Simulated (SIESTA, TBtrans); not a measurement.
## Green-function transport: 5 atomic layers of GaP(001), P-terminated, between Pt(100) leads (relaxed at zero bias, lead layers held)

Which level of theory is enough for the transmission of 5 atomic layers of GaP(001), P-terminated, between Pt(100) leads (relaxed at zero bias, lead layers held)? The current runs along the third cell vector; the first and last atoms are layers of the leads.

Program: SIESTA 5.4.2 and TBtrans 5.4.2. Level of theory: PBE, numerical atomic orbitals (DZP), PseudoDojo norm-conserving files converted to PSML; other levels are named step by step, in the first sound run; inputs show where later runs differ. Results are calculated unless marked as measured.

## 1. The starting structure

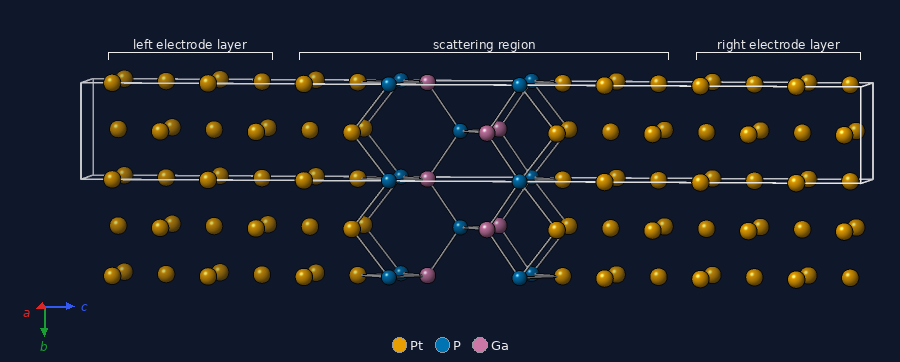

The starting structure, seen from the side, with the c axis across the page (platinum orange, phosphorus blue, gallium pink). 1×2×1 cells are drawn. Some periodic images of atoms are drawn too.

The cell holds 31 atoms: 26 Pt, 3 P and 2 Ga. Cell: a = 3.970 Å, b = 3.970 Å, c = 32.308 Å, α = 90.0°, β = 90.0°, γ = 90.0°. Regions: left electrode layer, 8 atoms (8 Pt); scattering region, 15 atoms (10 Pt, 3 P and 2 Ga); right electrode layer, 8 atoms (8 Pt). The structure's axis is c.

## 2. Relaxing the channel

The cell was put together by a script, and a conductance hangs on how the channel binds, so the channel relaxes first, in a cell of fixed length. The input lists the atoms that are held; the electrode layers are among them, since they must match the electrode run.

RELAX.fdf reads:

```
SystemLabel RELAX
NumberOfAtoms 31
NumberOfSpecies 3
%block ChemicalSpeciesLabel
  1 78 Pt
  2 15 P
  3 31 Ga
%endblock ChemicalSpeciesLabel
LatticeConstant 1.0 Ang
%block LatticeVectors
  3.970000 0.000000 0.000000
  0.000000 3.970000 0.000000
  0.000000 0.000000 32.308392
%endblock LatticeVectors
AtomicCoordinatesFormat Ang
%block AtomicCoordinatesAndAtomicSpecies
  0.000000 0.000000 0.992500 1
  1.985000 1.985000 0.992500 1
  1.985000 0.000000 2.977500 1
  0.000000 1.985000 2.977500 1
  0.000000 0.000000 4.962500 1
  1.985000 1.985000 4.962500 1
  1.985000 0.000000 6.947500 1
  0.000000 1.985000 6.947500 1
  0.000000 0.000000 8.932500 1
  1.985000 1.985000 8.932500 1
  1.985000 0.000000 10.917500 1
  0.000000 1.985000 10.917500 1
  0.000000 0.000000 12.453688 2
  1.985000 0.000000 13.807692 3
  1.985000 1.985000 15.161696 2
  0.000000 1.985000 16.515700 3
  0.000000 0.000000 17.869703 2
  1.985000 0.000000 19.405892 1
  0.000000 1.985000 19.405892 1
  0.000000 0.000000 21.390892 1
  1.985000 1.985000 21.390892 1
  1.985000 0.000000 23.375892 1
  0.000000 1.985000 23.375892 1
  0.000000 0.000000 25.360892 1
  1.985000 1.985000 25.360892 1
  1.985000 0.000000 27.345892 1
  0.000000 1.985000 27.345892 1
  0.000000 0.000000 29.330892 1
  1.985000 1.985000 29.330892 1
  1.985000 0.000000 31.315892 1
  0.000000 1.985000 31.315892 1
%endblock AtomicCoordinatesAndAtomicSpecies
XC.Functional GGA
XC.Authors PBE
PAO.BasisSize DZP
PAO.EnergyShift 0.01 Ry
PAO.SplitNorm 0.15
Mesh.Cutoff 200 Ry
ElectronicTemperature 1200 K
Spin non-polarized
MaxSCFIterations 100
SCF.MustConverge false
SCF.DM.Tolerance 0.001
SCF.H.Tolerance 0.01 eV
SCF.Mixer.Method Pulay
SCF.Mixer.Weight 0.1
SCF.Mixer.History 8
WriteMullikenPop 1
%block kgrid.MonkhorstPack
  4 0 0 0.0
  0 4 0 0.0
  0 0 1 0.0
%endblock kgrid.MonkhorstPack
Diag.ParallelOverK true
MD.TypeOfRun Broyden
MD.Steps 14
MD.MaxForceTol 0.1 eV/Ang
MD.MaxDispl 0.15 Ang
Geometry.Must.Converge false
WriteForces true
WriteMDXmol true
%block Geometry.Constraints
  atom [1 -- 8]
  atom [24 -- 31]
%endblock Geometry.Constraints
```

On the command line:

```bash
$ OMP_NUM_THREADS=1 mpirun -n 4 siesta RELAX.fdf > relax.out
```

Log:

```text
[set-up: chosen lines alone; mixer, timer, moment and ruler lines and repeats of a warning are left out throughout]
                           *  WELCOME TO SIESTA  *
reinit: Reading from file RELAX.fdf
reinit: System Label: RELAX
Semicore shell(s) with  8 electrons included in the valence for Pt
Semicore shell(s) with 10 electrons included in the valence for Ga
%block PAO.Basis                 # Define Basis set
# WARNING: This information might be incomplete!
Pt                    5                    # Species label, number of l-shells
 n=5   0   1                         # n, l, Nzeta
   2.496
   1.000
 n=6   0   2                         # n, l, Nzeta
   6.393      4.658
   1.000      1.000
 n=5   1   1                         # n, l, Nzeta
   2.949
   1.000
 n=6   1   1                         # n, l, Nzeta
   6.393
   1.000
 n=5   2   2                         # n, l, Nzeta
   4.859      3.270
   1.000      1.000
P                     2                    # Species label, number of l-shells
 n=3   0   2                         # n, l, Nzeta
   4.859      3.414
   1.000      1.000
 n=3   1   2 P   1                   # n, l, Nzeta, Polarization, NzetaPol
   6.081      4.321
   1.000      1.000
Ga                    4                    # Species label, number of l-shells
 n=4   0   2                         # n, l, Nzeta
   5.761      4.135
   1.000      1.000
 n=4   1   2                         # n, l, Nzeta
   7.969      5.866
   1.000      1.000
 n=3   2   1                         # n, l, Nzeta
   3.094
   1.000
 n=4   2   1                         # n, l, Nzeta
   7.969
   1.000
%endblock PAO.Basis
siesta: System type = bulk
initatomlists: Number of atoms, orbitals, and projectors:     31   569   922
redata: Spin configuration                          = none
redata: Mesh Cutoff                                 =   200.0000 Ry
redata: Max. number of SCF Iter                     =      100
Total number of electrons:   509.000000
siesta: k-grid: Number of k-points = 11
  [ 1 -- 8 ]
  [ 24 -- 31 ]
                        Begin Broyden opt. move =      0
Attempting to read DM from file... Failed...
InitMesh: MESH = 36 x 36 x 288 = 373248
InitMesh: Mesh cutoff (required, used) =   200.000   219.612 Ry
[...]
iscf     Eharris(eV)        E_KS(eV)     FreeEng(eV)     dDmax    Ef(eV) dHmax(eV)
   scf:    1   -93472.467363   -95886.546812   -95888.041730  1.012845  0.207639234.981479
   scf:    2   329774.136107    38032.631414    38032.150681 39.079413  1.951396**********
   scf:    3   -83496.850778   -95928.229211   -95928.970451 39.315544 -0.873614213.909292
   scf:    4   -95085.492172   -96757.637596   -96758.828634  0.762666 -0.887963112.760848
   scf:    5   -97009.842410   -96965.453435   -96966.841699  0.262319 -1.173709 62.201058
   scf:    6   -96230.424876   -96865.933124   -96867.266806  0.252626 -1.376981 97.299101
   scf:    7   -96678.970982   -96823.517569   -96824.852797  0.106589 -1.429055109.076989
   scf:    8   -97142.641816   -97030.459570   -97031.941082  0.197196 -1.740366 52.300188
   scf:    9   -96853.789972   -97034.306046   -97035.802203  0.220299 -2.007470 37.991237
   scf:   10   -96480.005059   -96813.076629   -96814.430379  0.183856 -2.206804106.075877
   scf:   11   -96966.301009   -97077.883922   -97079.291684  0.220935 -2.280824 18.156053
   scf:   12   -97091.460881   -97086.938505   -97088.403289  0.053918 -2.331989 11.057190
[... 86 or more further cycles, with the geometry moves between them ...]
   scf:    2   289220.124811    31283.644010    31283.136411 45.596621  2.141970**********
   scf:    3  -102168.423107   -97004.249352   -97005.674523 45.586180 -2.375721 55.594813
   scf:    4   -97023.006823   -97044.970068   -97046.418457  0.071830 -2.382115 45.175572
   scf:    5   -97094.748885   -97075.152685   -97076.614268  0.035296 -2.394275 26.234362
   scf:    6   -97095.293400   -97088.557266   -97090.030316  0.020837 -2.385201  9.002295
   scf:    7   -97087.730674   -97088.178781   -97089.652364  0.003456 -2.384952  9.896280
   scf:    8   -97090.981386   -97090.022115   -97091.498696  0.007466 -2.380667  3.444884
   scf:    9   -97090.368219   -97090.256317   -97091.733305  0.002694 -2.379188  1.087555
   scf:   10   -97090.289698   -97090.276937   -97091.753671  0.000929 -2.378857  0.507120
   scf:   11   -97090.280131   -97090.281803   -97091.758806  0.000755 -2.378470  0.062051
   scf:   12   -97090.282141   -97090.282026   -97091.758906  0.000291 -2.378422  0.011322
   scf:   13   -97090.281966   -97090.281999   -97091.758918  0.000113 -2.378330  0.004317
SCF Convergence by DM+H criterion
max |DM_out - DM_in|         :     0.0001125054
max |H_out - H_in|      (eV) :     0.0043168897
SCF cycle converged after 13 iterations
[...]
siesta: E_KS(eV) =           -97090.2820
[...]
Max    0.059509    constrained
[...]
outcoor: Relaxed atomic coordinates (Ang):
[...]
siesta: Final energy (eV):
siesta:  Band Struct. =  -15882.098464
siesta:       Kinetic =   29959.960094
siesta:       Hartree =   72744.599671
siesta:         Edftu =       0.000000
siesta:       Eso     =       0.000000
siesta:    Ext. field =       0.000000
siesta:         Exch. =  -17013.736916
siesta:         Corr. =   -1098.585527
siesta:     Bulk bias =       0.000000
siesta:   Exch.-corr. =  -18112.322443
siesta:  Ion-electron = -178367.070636
siesta:       Ion-ion =   -3315.448685
siesta:       Ekinion =       0.000000
siesta: D3 dispersion =       0.000000
siesta:         Total =  -97090.281999
siesta:         Fermi =      -2.378330
siesta: Atomic forces (eV/Ang):
siesta:      1   -0.000000   -0.000000    0.042504
siesta:      2    0.000000   -0.000000   -0.045597
siesta:      3    0.000000   -0.000000   -0.009137
siesta:      4    0.000000    0.000000    0.045136
siesta:      5    0.000000   -0.000000   -0.093102
siesta:      6    0.000000    0.000000    0.132027
siesta:      7   -0.000000    0.000000   -0.026947
siesta:      8    0.000000   -0.000000   -0.232881
siesta:      9    0.000000    0.000000    0.012358
siesta:     10   -0.000000   -0.000000    0.000219
siesta:     11   -0.000000   -0.000000    0.020830
siesta:     12    0.000000    0.000000    0.059509
siesta:     13    0.000000   -0.000000    0.000033
siesta:     14    0.000000   -0.000000   -0.015152
siesta:     15    0.000000   -0.000000   -0.001099
siesta:     16    0.000000   -0.000000    0.013040
siesta:     17    0.000000   -0.000000    0.006634
siesta:     18    0.000000    0.000000   -0.054945
siesta:     19   -0.000000   -0.000000   -0.000125
siesta:     20    0.000000   -0.000000   -0.002034
siesta:     21   -0.000000    0.000000    0.033166
siesta:     22    0.000000    0.000000   -0.024981
siesta:     23    0.000000   -0.000000   -0.040192
siesta:     24    0.000000    0.000000    0.200302
siesta:     25   -0.000000   -0.000000   -0.025036
siesta:     26   -0.000000    0.000000   -0.054170
siesta:     27    0.000000   -0.000000    0.007152
siesta:     28    0.000000    0.000000   -0.044671
siesta:     29    0.000000   -0.000000    0.043693
siesta:     30    0.000000    0.000000    0.009688
siesta:     31   -0.000000   -0.000000    0.002313
siesta: ----------------------------------------
siesta:    Tot   -0.000000    0.000000   -0.041464
[...]
WARNING: BASIS_ENTHALPY and BASIS_HARRIS_ENTHALPY files are deprecated. They will be removed in future releases.
[...]
Mulliken Atomic Populations:
Atom #   charge [q] valence [e]  Species
     1    -0.000511   18.000511  Pt
     2     0.000262   17.999738  Pt
     3     0.000306   17.999694  Pt
     4    -0.000675   18.000675  Pt
     5     0.002073   17.997927  Pt
     6    -0.002206   18.002206  Pt
     7    -0.005772   18.005772  Pt
     8    -0.003660   18.003660  Pt
     9    -0.035630   18.035630  Pt
    10    -0.031514   18.031514  Pt
    11     0.145962   17.854038  Pt
    12     0.061771   17.938229  Pt
    13     0.048612    4.951388  P
    14    -0.343345   13.343345  Ga
    15     0.328579    4.671421  P
    16    -0.343436   13.343436  Ga
    17     0.048117    4.951883  P
    18     0.060817   17.939183  Pt
    19     0.145464   17.854536  Pt
    20    -0.033610   18.033610  Pt
    21    -0.028377   18.028377  Pt
    22    -0.004841   18.004841  Pt
    23    -0.006969   18.006969  Pt
    24     0.000663   17.999337  Pt
    25    -0.003241   18.003241  Pt
    26     0.000260   17.999740  Pt
    27     0.001308   17.998692  Pt
    28    -0.000549   18.000549  Pt
    29     0.000233   17.999767  Pt
    30    -0.000028   18.000028  Pt
    31    -0.000063   18.000063  Pt
--------------------
 Total    -0.000000
[...]
Job completed
Job completed
```

Elapsed: 12 min, on 4 MPI ranks of Intel Xeon Platinum 8259CL at 2.50GHz (Skylake/Cascade Lake), shared host; peak memory 1.2 GiB.

Relaxation path:

```tsv
step	energy less that of the first step (eV)
1	0.0000
2	-0.2054
3	-0.3938
4	-0.4096
```

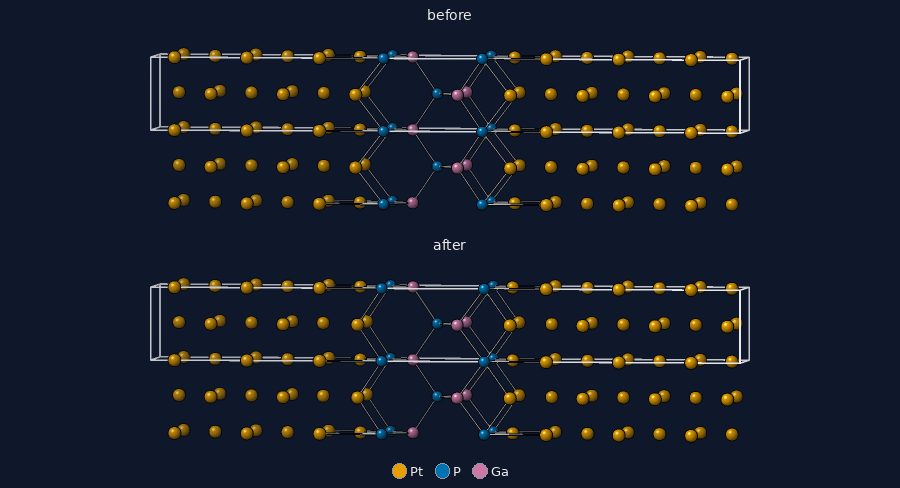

The structure before and after the relaxation, drawn at the same scale.

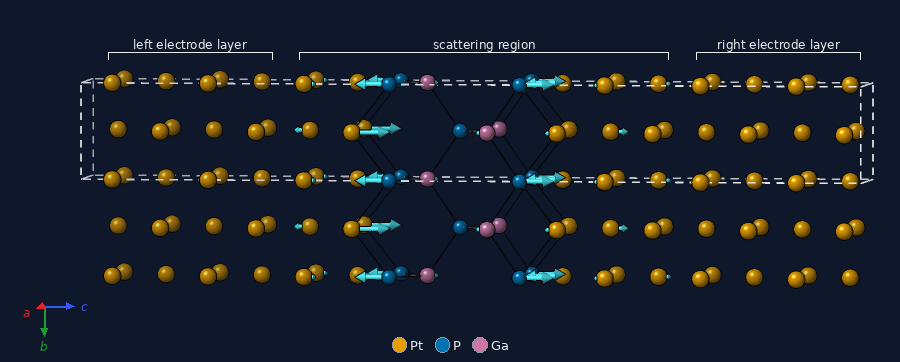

Displacements in the relaxation, exaggerated; the longest in the cell stands for 0.11 Å. 1×2×1 cells are drawn. Some periodic images of atoms are drawn too.

The atoms that moved most (Å):

```tsv
atom	dx	dy	dz	length
Pt18	0.000	0.000	-0.114	0.114
Pt12	0.000	0.000	0.113	0.113
P13	0.000	0.000	-0.103	0.103
P17	0.000	0.000	0.102	0.102
Pt21	0.000	0.000	0.041	0.041
Pt10	0.000	0.000	-0.034	0.034
Pt22	0.000	0.000	0.021	0.021
Pt19	0.000	0.000	-0.020	0.020
```

The relaxed structure:

```cif
data_structure
_symmetry_space_group_name_H-M 'P 1'
_symmetry_Int_Tables_number 1
_cell_length_a 3.9700
_cell_length_b 3.9700
_cell_length_c 32.3084
_cell_angle_alpha 90.000
_cell_angle_beta 90.000
_cell_angle_gamma 90.000
_cell_volume 509.21
loop_
_atom_site_label
_atom_site_type_symbol
_atom_site_fract_x
_atom_site_fract_y
_atom_site_fract_z
_atom_site_occupancy
Pt1 Pt 0.00000 0.00000 0.03072 1
Pt2 Pt 0.50000 0.50000 0.03072 1
Pt3 Pt 0.50000 0.00000 0.09216 1
Pt4 Pt 0.00000 0.50000 0.09216 1
Pt5 Pt 0.00000 0.00000 0.15360 1
Pt6 Pt 0.50000 0.50000 0.15360 1
Pt7 Pt 0.50000 0.00000 0.21504 1
Pt8 Pt 0.00000 0.50000 0.21504 1
Pt9 Pt 0.00000 0.00000 0.27705 1
Pt10 Pt 0.50000 0.50000 0.27541 1
Pt11 Pt 0.50000 0.00000 0.33850 1
Pt12 Pt 0.00000 0.50000 0.34141 1
P13 P 0.00000 0.00000 0.38229 1
Ga14 Ga 0.50000 0.00000 0.42788 1
P15 P 0.50000 0.50000 0.46927 1
Ga16 Ga 0.00000 0.50000 0.51065 1
P17 P 0.00000 0.00000 0.55627 1
Pt18 Pt 0.50000 0.00000 0.59713 1
Pt19 Pt 0.00000 0.50000 0.60004 1
Pt20 Pt 0.00000 0.00000 0.66163 1
Pt21 Pt 0.50000 0.50000 0.66335 1
Pt22 Pt 0.50000 0.00000 0.72418 1
Pt23 Pt 0.00000 0.50000 0.72366 1
Pt24 Pt 0.00000 0.00000 0.78496 1
Pt25 Pt 0.50000 0.50000 0.78496 1
Pt26 Pt 0.50000 0.00000 0.84640 1
Pt27 Pt 0.00000 0.50000 0.84640 1
Pt28 Pt 0.00000 0.00000 0.90784 1
Pt29 Pt 0.50000 0.50000 0.90784 1
Pt30 Pt 0.50000 0.00000 0.96928 1
Pt31 Pt 0.00000 0.50000 0.96928 1
```

This step gave:

| Property | Result |
| --- | --- |
| free energy | -97091.7589 eV |
| Fermi energy | -2.378 eV |
| orbitals | 569 |
| largest force component on a free atom | 0.05951 eV/Å |
| geometry steps | 5 |

The path lists 4 of the run's 5 geometries; the energy of the last one is missing from the table. From the first geometry to the last the energy changes by -0.410 eV.

(Continued in part 2 of 3.)

[Logs are printed without paths, hosts, clocks, repeated set-up lines and the standing remarks that a program may print on its own settings, such as how far it seeks lower states.]

[Hosts, paths, dates, database ids (printed as entryN), source tags and the programs' standing remarks are cut or masked in the printed files.]

[The hand estimate by Mott's formula is printed only where it lies within 25 % of the full integral.]
